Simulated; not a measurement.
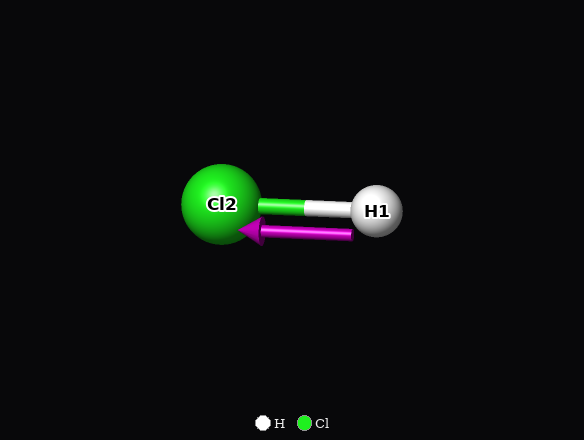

The arrows show one normal mode. Harmonic vibrations computed with RKS PBE0-D4/def2-TZVP at a stationary point of the same level.

Describe the motion.

Mostly Cl–H stretching.

Estimate its harmonic wavenumber.

2997 cm⁻¹; it is mode 1 of 1 counted from the lowest.

The PBE0-D4/def2-TZVP vibrational analysis behind this (2 atoms in its input) took 1.4 s on 2 threads of Arm Neoverse V2. The host was shared with other jobs. The program was a development build.
